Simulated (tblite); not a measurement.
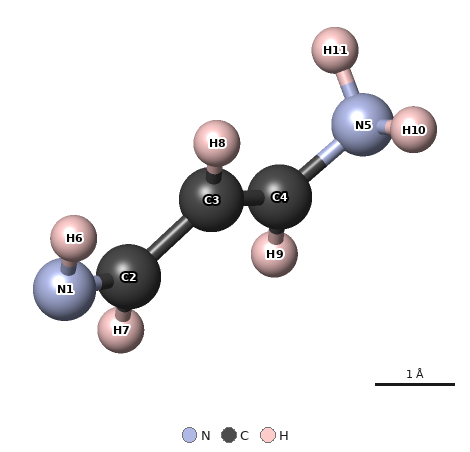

Figure 1. The input geometry (ball-and-stick view, seen at a tilt; atoms are numbered from 1 in the order of the input).

# Run report: C$_{3}$H$_{6}$N$_{2}$, saddle-point search

- system: C$_{3}$H$_{6}$N$_{2}$
- method: GFN2-xTB saddle search (eigenvector following) and harmonic vibrations, gas phase (tblite 0.8.0)

### Input
```
{"job": {"xc": "GFN2-xTB", "basis": "xTB", "kind": "saddle"}, "charge": 0, "multiplicity": 1}
N     -2.618701     0.471299     0.061050
C     -1.575621    -0.230951    -0.036238
C     -0.195994     0.223159    -0.011928
C      0.842334    -0.613849    -0.036781
N      2.216155    -0.254029    -0.010171
H     -2.447144     1.472057     0.167495
H     -1.725998    -1.301212    -0.149586
H     -0.039315     1.295947     0.042679
H      0.677577    -1.685169    -0.078457
H      2.431866     0.259862     0.840460
H      2.434842     0.362886    -0.788524
```

The first line tells a small driver script what to run in tblite; the rest is the geometry in Å.

Run on 1 CPU thread, shared host.

Run as:
```bash
OMP_NUM_THREADS=1 python <driver script> task.json out
```

### The program's output
```
step      E/eV     max force
  0    -414.79741   0.0320
  1    -414.79820   0.0506
  2    -414.79826   0.0037
lowest wavenumbers (cm-1): -507.4 116.7 205.2 252.3 478.5 501.5
```

### Trajectory as extended XYZ (Å, eV, eV/Å), 3 frames, from step=0 to step=2
```
11
Properties=species:S:1:pos:R:3:forces:R:3 step=0 energy=-414.79741
N    -2.6187    0.4713    0.0611   -0.0070   0.0020  -0.0050
C    -1.5756   -0.2310   -0.0362   -0.0070   0.0030  -0.0050
C    -0.1960    0.2232   -0.0119    0.0000   0.0010   0.0050
C     0.8423   -0.6138   -0.0368   -0.0040  -0.0040   0.0010
N     2.2162   -0.2540   -0.0102   -0.0030  -0.0090  -0.0060
H    -2.4471    1.4721    0.1675    0.0010   0.0030  -0.0060
H    -1.7260   -1.3012   -0.1496    0.0100  -0.0050   0.0160
H    -0.0393    1.2959    0.0427    0.0070   0.0040  -0.0040
H     0.6776   -1.6852   -0.0785    0.0020  -0.0060  -0.0020
H     2.4319    0.2599    0.8405    0.0090  -0.0120  -0.0120
H     2.4348    0.3629   -0.7885   -0.0070   0.0240   0.0200
11
Properties=species:S:1:pos:R:3:forces:R:3 step=1 energy=-414.79820
N    -2.6203    0.4741    0.0351    0.0460  -0.0210  -0.0010
C    -1.5753   -0.2317   -0.0165   -0.0410   0.0240   0.0020
C    -0.1957    0.2216    0.0169    0.0170  -0.0140  -0.0010
C     0.8422   -0.6149   -0.0458   -0.0190   0.0030   0.0000
N     2.2161   -0.2548   -0.0196   -0.0030   0.0030  -0.0020
H    -2.4504    1.4787    0.1088    0.0030  -0.0240  -0.0020
H    -1.7221   -1.3062   -0.0952   -0.0040   0.0210   0.0010
H    -0.0370    1.2930    0.0965    0.0010  -0.0120  -0.0010
H     0.6782   -1.6850   -0.1253    0.0000   0.0230   0.0020
H     2.4326    0.2520    0.8351    0.0000  -0.0010  -0.0010
H     2.4316    0.3733   -0.7900    0.0000  -0.0020   0.0030
11
Properties=species:S:1:pos:R:3:forces:R:3 step=2 energy=-414.79826
N    -2.6196    0.4736    0.0371   -0.0030   0.0020  -0.0010
C    -1.5755   -0.2317   -0.0179    0.0030  -0.0020   0.0010
C    -0.1957    0.2214    0.0149   -0.0010   0.0010   0.0010
C     0.8420   -0.6147   -0.0454    0.0010   0.0000   0.0000
N     2.2158   -0.2545   -0.0185    0.0000  -0.0010   0.0000
H    -2.4489    1.4773    0.1129    0.0000   0.0010   0.0000
H    -1.7231   -1.3053   -0.0988    0.0000  -0.0010   0.0000
H    -0.0368    1.2926    0.0930    0.0000   0.0000   0.0000
H     0.6778   -1.6842   -0.1229    0.0000  -0.0010  -0.0010
H     2.4315    0.2539    0.8354    0.0000   0.0000   0.0000
H     2.4324    0.3716   -0.7900    0.0000   0.0000  -0.0010
```

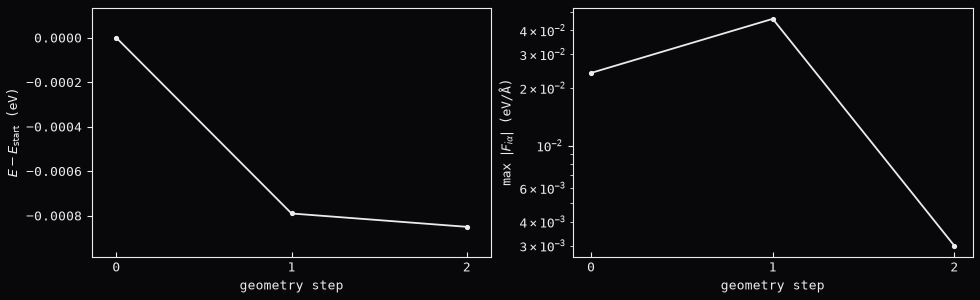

Figure 2. Progress of the saddle-point search, step by step (steps are counted from 0).

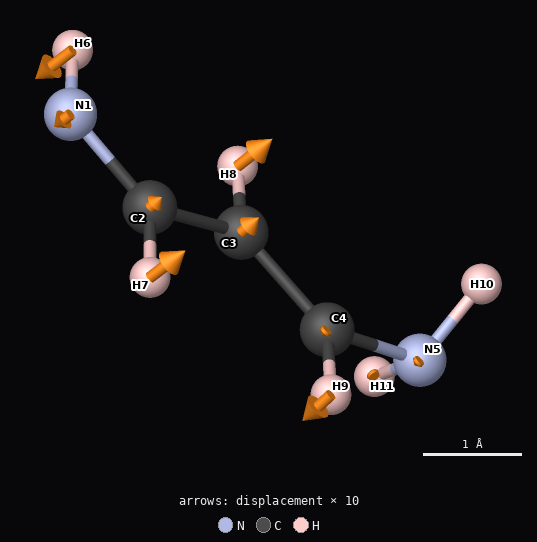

Figure 3. The starting structure with the displacements as orange arrows, magnified 10 times (ball-and-stick view, seen at a tilt). The two geometries are laid on each other by the best rigid fit. The atom that moves furthest after the best rigid fit is H6 (0.055 Å). By element the largest moves are H 0.055 Å, C 0.027 Å, N 0.024 Å. The energy falls by 0.001 eV in 2 geometry steps. The largest force component goes from 0.024 to 0.003 eV/Å. (Atoms are counted from 1 in the order of the input.)

### Key numbers

| quantity | value |
| --- | --- |
| outcome | converged |
| total energy | −414.7983 eV |
| point group | Cs |
| wall time | 0.6 s |
| peak memory | 0.19 GiB |

Hardware used: one thread of Arm Neoverse V2. The machine was shared with other jobs.
